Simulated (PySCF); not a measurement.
## Run report: C12H14F2Mo, geometry relaxation (part 3 of 4)

Continued. System: C12H14F2Mo (Mo(C5H4Me)2F2). Method: PBE0-D3(BJ)/def2-SVP geometry optimisation, gas phase (PySCF 2.14.0). It belongs to a series of runs on one base structure; here: ligand (both): Cl to F.

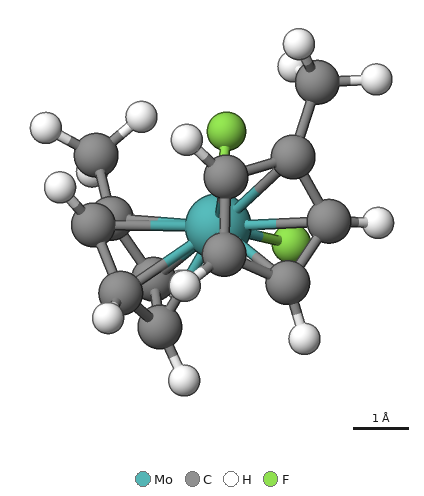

Figure 1. The geometry at step 26 of the log (ball-and-stick view, seen at a tilt).

**Trajectory as extended XYZ, continued**
```
29
Properties=species:S:1:pos:R:3:forces:R:3 step=20 energy=-19932.04635
Mo   -0.1248   -0.3698   -0.0522   -0.0308  -0.0381   0.0103
C     0.4426   -0.1627    2.2733   -0.0120   0.0161   0.0129
C     1.8180    0.1504    2.7391   -0.0092   0.0078   0.0037
C    -0.5474    0.7857    1.8685    0.0329  -0.0005  -0.0100
C    -1.7026    0.0408    1.4606    0.0035  -0.0021  -0.0061
C    -1.4033   -1.3615    1.5302   -0.0046   0.0061  -0.0091
C    -0.0817   -1.4517    2.0420   -0.0055  -0.0125  -0.0099
H     2.3058   -0.7415    3.1538    0.0006   0.0028   0.0038
H     1.8000    0.9390    3.5055    0.0006   0.0028  -0.0045
H     2.4067    0.4992    1.8752    0.0031  -0.0046  -0.0041
H    -0.4685    1.8666    1.9670   -0.0072  -0.0001   0.0094
H    -2.6774    0.4689    1.2532   -0.0018  -0.0036  -0.0002
H    -2.0786   -2.1911    1.3344    0.0053  -0.0045   0.0024
H     0.4911   -2.3729    2.1299    0.0143   0.0085   0.0009
C     0.1587    0.6346   -2.2351   -0.0084  -0.0121  -0.0060
C     1.4539    1.1914   -2.7011   -0.0025   0.0150  -0.0015
C    -0.2606   -0.7083   -2.3643    0.0124   0.0231   0.0048
C    -1.5221   -0.8947   -1.7306   -0.0136   0.0135   0.0067
C    -1.8786    0.3850   -1.1900   -0.0013   0.0058  -0.0110
C    -0.8181    1.3155   -1.4538    0.0168   0.0098  -0.0131
H     1.3713    2.2688   -2.9004   -0.0020  -0.0029  -0.0019
H     1.7991    0.6822   -3.6111    0.0020  -0.0020   0.0022
H     2.1978    1.0372   -1.9009    0.0011  -0.0075  -0.0008
H     0.3453   -1.5029   -2.7954    0.0055   0.0026   0.0024
H    -2.1324   -1.7943   -1.7586    0.0062  -0.0044   0.0033
H    -2.8447    0.6409   -0.7683    0.0022  -0.0045   0.0039
H    -0.8045    2.3762   -1.2103   -0.0039  -0.0002   0.0086
F     1.7488    0.2529   -0.0679    0.0024  -0.0071  -0.0060
F     0.8867   -2.0264   -0.3620   -0.0059  -0.0072   0.0090
29
Properties=species:S:1:pos:R:3:forces:R:3 step=21 energy=-19932.04656
Mo   -0.1249   -0.3711   -0.0529   -0.0331  -0.0482   0.0287
C     0.4402   -0.1600    2.2758    0.0044   0.0189   0.0000
C     1.8152    0.1546    2.7412    0.0022   0.0067   0.0103
C    -0.5491    0.7867    1.8674    0.0091  -0.0013  -0.0298
C    -1.7032    0.0403    1.4578    0.0011   0.0089   0.0078
C    -1.4030   -1.3614    1.5296    0.0074  -0.0059  -0.0091
C    -0.0819   -1.4498    2.0437   -0.0112  -0.0061  -0.0167
H     2.2973   -0.7315    3.1745   -0.0027   0.0023   0.0031
H     1.7996    0.9579    3.4921   -0.0020   0.0028  -0.0058
H     2.4086    0.4839    1.8726    0.0008  -0.0031  -0.0042
H    -0.4714    1.8682    1.9595   -0.0036  -0.0012   0.0234
H    -2.6786    0.4676    1.2516   -0.0009  -0.0040  -0.0061
H    -2.0762   -2.1927    1.3335    0.0004  -0.0002   0.0042
H     0.4922   -2.3700    2.1336    0.0128   0.0057   0.0003
C     0.1594    0.6341   -2.2362    0.0063  -0.0010   0.0099
C     1.4564    1.1887   -2.7002   -0.0115   0.0069  -0.0150
C    -0.2606   -0.7083   -2.3650    0.0049   0.0057   0.0109
C    -1.5222   -0.8944   -1.7309   -0.0062   0.0105  -0.0056
C    -1.8779    0.3855   -1.1907   -0.0016   0.0146  -0.0072
C    -0.8166    1.3155   -1.4541    0.0170  -0.0033  -0.0208
H     1.3759    2.2659   -2.9013   -0.0001   0.0003   0.0015
H     1.8018    0.6777   -3.6092    0.0018   0.0000   0.0027
H     2.1988    1.0327   -1.8991    0.0028  -0.0029   0.0034
H     0.3449   -1.5034   -2.7958    0.0059   0.0038   0.0012
H    -2.1326   -1.7939   -1.7598    0.0039  -0.0025   0.0052
H    -2.8439    0.6418   -0.7692    0.0022  -0.0032   0.0034
H    -0.8017    2.3758   -1.2096   -0.0058   0.0052   0.0084
F     1.7501    0.2469   -0.0673    0.0026  -0.0005  -0.0080
F     0.8839   -2.0295   -0.3610   -0.0068  -0.0089   0.0037
29
Properties=species:S:1:pos:R:3:forces:R:3 step=22 energy=-19932.04680
Mo   -0.1247   -0.3743   -0.0535   -0.0324  -0.0446   0.0380
C     0.4359   -0.1547    2.2787    0.0201   0.0138  -0.0116
C     1.8095    0.1644    2.7445    0.0126   0.0050   0.0122
C    -0.5533    0.7884    1.8645   -0.0194   0.0023  -0.0451
C    -1.7051    0.0387    1.4530   -0.0020   0.0146   0.0234
C    -1.4024   -1.3621    1.5285    0.0195  -0.0182  -0.0072
C    -0.0817   -1.4463    2.0458   -0.0084   0.0077  -0.0168
H     2.2858   -0.7132    3.2012   -0.0060   0.0016   0.0028
H     1.7946    0.9856    3.4757   -0.0036   0.0030  -0.0058
H     2.4087    0.4705    1.8711   -0.0019  -0.0021  -0.0029
H    -0.4785    1.8706    1.9506    0.0006  -0.0019   0.0332
H    -2.6815    0.4636    1.2465    0.0006  -0.0040  -0.0106
H    -2.0722   -2.1963    1.3330   -0.0054   0.0041   0.0056
H     0.4958   -2.3640    2.1389    0.0064   0.0008  -0.0007
C     0.1614    0.6322   -2.2374    0.0226   0.0166   0.0234
C     1.4599    1.1861   -2.6989   -0.0160  -0.0056  -0.0231
C    -0.2572   -0.7102   -2.3648   -0.0043  -0.0164   0.0149
C    -1.5199   -0.8967   -1.7317    0.0032   0.0041  -0.0197
C    -1.8766    0.3835   -1.1935    0.0008   0.0173  -0.0006
C    -0.8149    1.3136   -1.4560    0.0120  -0.0124  -0.0216
H     1.3807    2.2631   -2.9004    0.0021   0.0036   0.0048
H     1.8063    0.6745   -3.6072    0.0003   0.0025   0.0024
H     2.2008    1.0277   -1.8970    0.0033   0.0035   0.0062
H     0.3496   -1.5054   -2.7937    0.0034   0.0032  -0.0002
H    -2.1294   -1.7968   -1.7612    0.0004  -0.0005   0.0052
H    -2.8430    0.6395   -0.7725    0.0022  -0.0011   0.0007
H    -0.8000    2.3734   -1.2100   -0.0060   0.0080   0.0054
F     1.7518    0.2382   -0.0667    0.0027   0.0039  -0.0074
F     0.8803   -2.0358   -0.3570   -0.0074  -0.0087  -0.0050
29
Properties=species:S:1:pos:R:3:forces:R:3 step=23 energy=-19932.04715
Mo   -0.1245   -0.3798   -0.0538   -0.0329  -0.0257   0.0351
C     0.4294   -0.1456    2.2819    0.0323   0.0020  -0.0194
C     1.8005    0.1814    2.7493    0.0183   0.0025   0.0079
C    -0.5609    0.7911    1.8599   -0.0461   0.0065  -0.0536
C    -1.7087    0.0357    1.4461   -0.0069   0.0134   0.0372
C    -1.4012   -1.3638    1.5272    0.0279  -0.0245  -0.0038
C    -0.0811   -1.4404    2.0485    0.0070   0.0234  -0.0078
H     2.2676   -0.6822    3.2411   -0.0075   0.0006   0.0035
H     1.7851    1.0286    3.4497   -0.0037   0.0035  -0.0047
H     2.4085    0.4527    1.8700   -0.0038  -0.0008   0.0001
H    -0.4915    1.8741    1.9408    0.0046  -0.0023   0.0368
H    -2.6865    0.4562    1.2379    0.0014  -0.0034  -0.0147
H    -2.0663   -2.2021    1.3334   -0.0105   0.0078   0.0063
H     0.5023   -2.3539    2.1462   -0.0039  -0.0053  -0.0022
C     0.1657    0.6282   -2.2385    0.0363   0.0322   0.0312
C     1.4650    1.1824   -2.6972   -0.0139  -0.0180  -0.0220
C    -0.2507   -0.7148   -2.3633   -0.0094  -0.0366   0.0136
C    -1.5155   -0.9018   -1.7332    0.0147  -0.0008  -0.0311
C    -1.8741    0.3792   -1.1987    0.0014   0.0113   0.0086
C    -0.8123    1.3095   -1.4599    0.0037  -0.0172  -0.0155
H     1.3865    2.2594   -2.8988    0.0037   0.0059   0.0067
H     1.8135    0.6705   -3.6046   -0.0014   0.0042   0.0000
H     2.2041    1.0223   -1.8940    0.0025   0.0092   0.0064
H     0.3591   -1.5097   -2.7887   -0.0013   0.0006  -0.0019
H    -2.1235   -1.8029   -1.7629   -0.0034   0.0025   0.0038
H    -2.8411    0.6349   -0.7791   -0.0001   0.0021  -0.0019
H    -0.7983    2.3690   -1.2124   -0.0048   0.0069   0.0001
F     1.7543    0.2256   -0.0659    0.0024   0.0051  -0.0041
F     0.8750   -2.0462   -0.3503   -0.0066  -0.0052  -0.0147
29
Properties=species:S:1:pos:R:3:forces:R:3 step=24 energy=-19932.04750
Mo   -0.1239   -0.3887   -0.0538   -0.0384   0.0093   0.0198
C     0.4196   -0.1299    2.2849    0.0356  -0.0148  -0.0204
C     1.7865    0.2106    2.7549    0.0159   0.0003  -0.0010
C    -0.5747    0.7956    1.8522   -0.0585   0.0117  -0.0510
C    -1.7153    0.0299    1.4366   -0.0089   0.0034   0.0471
C    -1.3984   -1.3670    1.5265    0.0286  -0.0233   0.0008
C    -0.0787   -1.4302    2.0528    0.0284   0.0358   0.0077
H     2.2411   -0.6307    3.2948   -0.0067   0.0005   0.0041
H     1.7684    1.0919    3.4114   -0.0020   0.0041  -0.0020
H     2.4068    0.4351    1.8705   -0.0044  -0.0004   0.0037
H    -0.5145    1.8796    1.9284    0.0073  -0.0020   0.0310
H    -2.6956    0.4423    1.2238    0.0025  -0.0030  -0.0164
H    -2.0566   -2.2117    1.3371   -0.0131   0.0086   0.0055
H     0.5136   -2.3372    2.1576   -0.0156  -0.0109  -0.0039
C     0.1730    0.6209   -2.2391    0.0424   0.0339   0.0277
C     1.4725    1.1778   -2.6938   -0.0050  -0.0240  -0.0109
C    -0.2381   -0.7241   -2.3601   -0.0082  -0.0426   0.0057
C    -1.5067   -0.9127   -1.7365    0.0215  -0.0056  -0.0342
C    -1.8703    0.3690   -1.2076    0.0040  -0.0033   0.0148
C    -0.8096    1.3008   -1.4668   -0.0059  -0.0115  -0.0011
H     1.3935    2.2551   -2.8933    0.0039   0.0059   0.0060
H     1.8245    0.6678   -3.6008   -0.0035   0.0049  -0.0027
H     2.2098    1.0162   -1.8888    0.0001   0.0116   0.0034
H     0.3771   -1.5178   -2.7796   -0.0076  -0.0039  -0.0032
H    -2.1118   -1.8156   -1.7668   -0.0072   0.0041   0.0015
H    -2.8390    0.6235   -0.7914   -0.0017   0.0046  -0.0055
H    -0.7991    2.3603   -1.2183   -0.0015   0.0022  -0.0061
F     1.7576    0.2086   -0.0640    0.0006   0.0037   0.0013
F     0.8687   -2.0615   -0.3402   -0.0027   0.0008  -0.0217
29
Properties=species:S:1:pos:R:3:forces:R:3 step=26 energy=-19932.04808
Mo   -0.1238   -0.4012   -0.0526   -0.0591   0.0454  -0.0135
C     0.4065   -0.1008    2.2861    0.0093  -0.0191  -0.0043
C     1.7666    0.2636    2.7586   -0.0070  -0.0009  -0.0095
C    -0.6001    0.8039    1.8410   -0.0104   0.0084  -0.0071
C    -1.7273    0.0182    1.4274   -0.0023  -0.0153   0.0252
C    -1.3905   -1.3731    1.5307    0.0057  -0.0024   0.0053
C    -0.0701   -1.4108    2.0603    0.0404   0.0153   0.0206
H     2.1912   -0.5284    3.3899    0.0003   0.0011   0.0031
H     1.7473    1.2052    3.3245    0.0026   0.0032   0.0028
H     2.4111    0.3947    1.8724   -0.0008   0.0005   0.0049
H    -0.5561    1.8887    1.9172    0.0021  -0.0001  -0.0022
H    -2.7121    0.4139    1.2040    0.0018  -0.0019  -0.0092
H    -2.0389   -2.2276    1.3524   -0.0030   0.0009   0.0002
H     0.5348   -2.3083    2.1753   -0.0161  -0.0082  -0.0034
C     0.1858    0.6051   -2.2382    0.0149  -0.0148  -0.0039
C     1.4851    1.1649   -2.6886    0.0119  -0.0027   0.0159
C    -0.2203   -0.7433   -2.3546    0.0116   0.0011  -0.0141
C    -1.4944   -0.9320   -1.7427    0.0111  -0.0026  -0.0060
C    -1.8645    0.3510   -1.2209    0.0037  -0.0197   0.0063
C    -0.8051    1.2843   -1.4781   -0.0038   0.0105   0.0179
H     1.4041    2.2421   -2.8883   -0.0004  -0.0006  -0.0005
H     1.8431    0.6554   -3.5934   -0.0031   0.0014  -0.0046
H     2.2195    1.0080   -1.8798   -0.0028   0.0007  -0.0051
H     0.4013   -1.5364   -2.7657   -0.0107  -0.0080  -0.0021
H    -2.0976   -1.8361   -1.7732   -0.0048   0.0024  -0.0004
H    -2.8364    0.6059   -0.8126   -0.0027   0.0028  -0.0039
H    -0.8004    2.3448   -1.2326    0.0039  -0.0063  -0.0077
F     1.7609    0.1872   -0.0591   -0.0018  -0.0007   0.0056
F     0.8609   -2.0813   -0.3289    0.0091   0.0098  -0.0102
29
Properties=species:S:1:pos:R:3:forces:R:3 step=27 energy=-19932.04856
Mo   -0.1246   -0.4002   -0.0524   -0.0553   0.0276  -0.0099
C     0.4074   -0.0967    2.2854   -0.0045  -0.0067   0.0009
C     1.7668    0.2709    2.7576   -0.0112   0.0012  -0.0057
C    -0.6029    0.8051    1.8411    0.0167   0.0021   0.0123
C    -1.7283    0.0160    1.4304   -0.0006  -0.0100   0.0027
C    -1.3873   -1.3740    1.5338   -0.0044   0.0016   0.0031
C    -0.0660   -1.4080    2.0615    0.0258  -0.0036   0.0113
H     2.1825   -0.5094    3.4091    0.0028   0.0009   0.0017
H     1.7499    1.2249    3.3024    0.0020   0.0003   0.0000
H     2.4168    0.3793    1.8725    0.0020   0.0024   0.0024
H    -0.5611    1.8898    1.9203   -0.0021   0.0004  -0.0124
H    -2.7139    0.4085    1.2049    0.0001  -0.0011  -0.0036
H    -2.0351   -2.2296    1.3581    0.0033  -0.0029  -0.0021
H     0.5388   -2.3055    2.1763   -0.0050  -0.0020  -0.0009
C     0.1864    0.6015   -2.2382   -0.0010  -0.0316  -0.0122
C     1.4862    1.1594   -2.6895    0.0084   0.0080   0.0140
C    -0.2220   -0.7465   -2.3551    0.0120   0.0190  -0.0122
C    -1.4960   -0.9332   -1.7431    0.0041   0.0004   0.0062
C    -1.8647    0.3501   -1.2209    0.0031  -0.0090  -0.0029
C    -0.8045    1.2823   -1.4789    0.0055   0.0118   0.0124
H     1.4054    2.2361   -2.8927   -0.0019  -0.0024  -0.0015
H     1.8443    0.6472   -3.5927   -0.0015  -0.0001  -0.0028
H     2.2203    1.0061   -1.8798   -0.0020  -0.0045  -0.0049
H     0.3973   -1.5410   -2.7668   -0.0059  -0.0054  -0.0001
H    -2.1008   -1.8363   -1.7729   -0.0011   0.0003   0.0002
H    -2.8367    0.6069   -0.8137   -0.0011  -0.0002   0.0001
H    -0.7990    2.3434   -1.2360    0.0031  -0.0046  -0.0031
F     1.7595    0.1898   -0.0587   -0.0022  -0.0004   0.0070
F     0.8620   -2.0789   -0.3314    0.0108   0.0085   0.0002
29
Properties=species:S:1:pos:R:3:forces:R:3 step=28 energy=-19932.04885
Mo   -0.1248   -0.4013   -0.0523   -0.0425   0.0081  -0.0002
C     0.4063   -0.0901    2.2846   -0.0034   0.0001   0.0055
C     1.7637    0.2843    2.7567   -0.0105   0.0059   0.0098
C    -0.6081    0.8063    1.8382    0.0219  -0.0054   0.0171
C    -1.7304    0.0112    1.4303    0.0056  -0.0013  -0.0086
C    -1.3831   -1.3768    1.5373   -0.0042  -0.0005   0.0008
C    -0.0614   -1.4039    2.0648    0.0015  -0.0120  -0.0041
H     2.1831   -0.4939    3.4085    0.0028   0.0021  -0.0017
H     1.7418    1.2379    3.3022    0.0000   0.0005   0.0010
H     2.4142    0.3972    1.8729    0.0011  -0.0026  -0.0053
H    -0.5702    1.8913    1.9148   -0.0047   0.0009  -0.0136
H    -2.7173    0.3986    1.2016   -0.0002  -0.0007   0.0017
H    -2.0277   -2.2354    1.3642    0.0055  -0.0034  -0.0025
H     0.5455   -2.2998    2.1814    0.0038   0.0029   0.0021
C     0.1867    0.5982   -2.2381   -0.0035  -0.0339  -0.0126
C     1.4858    1.1596   -2.6872    0.0020   0.0100   0.0029
C    -0.2174   -0.7511   -2.3555    0.0099   0.0181  -0.0082
C    -1.4914   -0.9417   -1.7452   -0.0034  -0.0002   0.0114
C    -1.8653    0.3403   -1.2240   -0.0018   0.0045  -0.0048
C    -0.8081    1.2762   -1.4809    0.0105   0.0078   0.0047
H     1.4036    2.2370   -2.8858   -0.0014  -0.0018  -0.0001
H     1.8434    0.6520   -3.5933    0.0000   0.0003  -0.0004
H     2.2205    1.0037   -1.8788    0.0003  -0.0051  -0.0014
H     0.4042   -1.5444   -2.7661   -0.0010  -0.0023   0.0008
H    -2.0934   -1.8467   -1.7754    0.0007  -0.0006   0.0008
H    -2.8391    0.5942   -0.8190    0.0011  -0.0017   0.0022
H    -0.8063    2.3376   -1.2397    0.0013  -0.0005   0.0002
F     1.7574    0.1940   -0.0561   -0.0007   0.0057  -0.0015
F     0.8681   -2.0765   -0.3295    0.0092   0.0050   0.0040
29
Properties=species:S:1:pos:R:3:forces:R:3 step=29 energy=-19932.04909
Mo   -0.1254   -0.4007   -0.0522   -0.0164  -0.0070   0.0130
C     0.4066   -0.0855    2.2855   -0.0040   0.0057   0.0008
C     1.7626    0.2939    2.7573   -0.0004   0.0038   0.0038
C    -0.6103    0.8073    1.8374    0.0136  -0.0087   0.0198
C    -1.7306    0.0080    1.4315    0.0045   0.0052  -0.0166
C    -1.3788   -1.3786    1.5401   -0.0046  -0.0036   0.0006
C    -0.0567   -1.4010    2.0671   -0.0113  -0.0140  -0.0130
H     2.1769   -0.4731    3.4255    0.0008   0.0004  -0.0020
H     1.7416    1.2576    3.2846   -0.0015  -0.0005  -0.0015
H     2.4170    0.3884    1.8740    0.0009   0.0012  -0.0013
H    -0.5755    1.8925    1.9117   -0.0048   0.0011  -0.0108
H    -2.7186    0.3918    1.2016   -0.0009  -0.0001   0.0048
H    -2.0205   -2.2395    1.3684    0.0049  -0.0026  -0.0024
H     0.5518   -2.2957    2.1846    0.0099   0.0059   0.0035
C     0.1858    0.5943   -2.2394   -0.0015  -0.0243  -0.0074
C     1.4853    1.1547   -2.6889   -0.0054   0.0058  -0.0061
C    -0.2190   -0.7545   -2.3565    0.0001   0.0091   0.0005
C    -1.4922   -0.9447   -1.7445   -0.0049   0.0015   0.0084
C    -1.8661    0.3377   -1.2239    0.0009   0.0140  -0.0078
C    -0.8085    1.2734   -1.4817    0.0101   0.0006  -0.0035
H     1.4034    2.2318   -2.8892   -0.0004   0.0000   0.0019
H     1.8424    0.6459   -3.5946    0.0001   0.0008   0.0009
H     2.2201    0.9993   -1.8806    0.0014  -0.0032   0.0012
H     0.4013   -1.5488   -2.7672    0.0026   0.0007   0.0017
H    -2.0942   -1.8497   -1.7735    0.0009  -0.0011   0.0010
H    -2.8398    0.5921   -0.8192    0.0026  -0.0022   0.0034
H    -0.8061    2.3350   -1.2422   -0.0008   0.0028   0.0022
F     1.7555    0.1987   -0.0556   -0.0016   0.0078   0.0004
F     0.8724   -2.0728   -0.3294    0.0052   0.0007   0.0045
29
Properties=species:S:1:pos:R:3:forces:R:3 step=30 energy=-19932.04925
Mo   -0.1253   -0.4015   -0.0517    0.0069  -0.0099   0.0161
C     0.4056   -0.0800    2.2859    0.0013   0.0066  -0.0002
C     1.7597    0.3062    2.7575    0.0054   0.0028   0.0043
C    -0.6141    0.8080    1.8353   -0.0011  -0.0079   0.0139
C    -1.7315    0.0037    1.4308    0.0021   0.0062  -0.0159
C    -1.3746   -1.3813    1.5424    0.0003  -0.0062   0.0003
C    -0.0523   -1.3977    2.0697   -0.0168  -0.0099  -0.0149
H     2.1772   -0.4574    3.4277   -0.0007   0.0000  -0.0016
H     1.7344    1.2711    3.2824   -0.0019  -0.0006  -0.0008
H     2.4143    0.4015    1.8744   -0.0009   0.0007  -0.0015
H    -0.5832    1.8936    1.9052   -0.0036   0.0007  -0.0049
H    -2.7208    0.3832    1.1995   -0.0016   0.0007   0.0061
H    -2.0123   -2.2455    1.3718    0.0020  -0.0005  -0.0011
H     0.5596   -2.2898    2.1889    0.0101   0.0057   0.0037
C     0.1851    0.5906   -2.2404    0.0030  -0.0070  -0.0007
C     1.4837    1.1540   -2.6893   -0.0074  -0.0015  -0.0101
C    -0.2161   -0.7590   -2.3562   -0.0083  -0.0064   0.0061
C    -1.4890   -0.9519   -1.7440   -0.0032   0.0031   0.0022
C    -1.8667    0.3303   -1.2256    0.0010   0.0143  -0.0049
C    -0.8111    1.2683   -1.4836    0.0067  -0.0054  -0.0075
H     1.4004    2.2315   -2.8862    0.0009   0.0015   0.0033
H     1.8403    0.6484   -3.5970    0.0000   0.0014   0.0006
H     2.2193    0.9963   -1.8823    0.0018   0.0004   0.0025
H     0.4062   -1.5524   -2.7655    0.0032   0.0017   0.0016
H    -2.0885   -1.8586   -1.7721    0.0005  -0.0002   0.0004
H    -2.8412    0.5824   -0.8216    0.0020  -0.0008   0.0032
H    -0.8111    2.3302   -1.2454   -0.0016   0.0036   0.0017
F     1.7536    0.2040   -0.0543   -0.0010   0.0084  -0.0029
F     0.8788   -2.0705   -0.3258    0.0009  -0.0016   0.0009
```

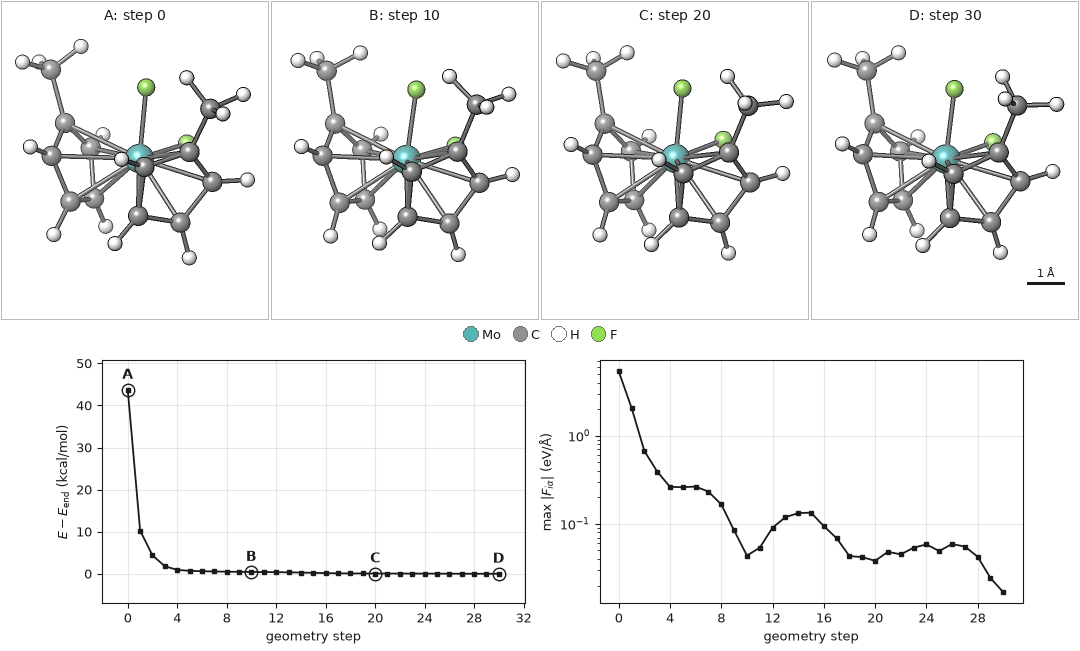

Figure 2. Frames of the relaxation (ball-and-stick view, seen at a tilt) above the curves, on which the letters mark them (steps are counted from 0).

Time and hardware: the PBE0-D3(BJ)/def2-SVP geometry optimisation behind this (29 atoms in its input) needed 17 min (wall time) on 2 threads of Intel Xeon 6975P-C, with a peak memory of 2.8 GiB. The host was shared with other jobs.
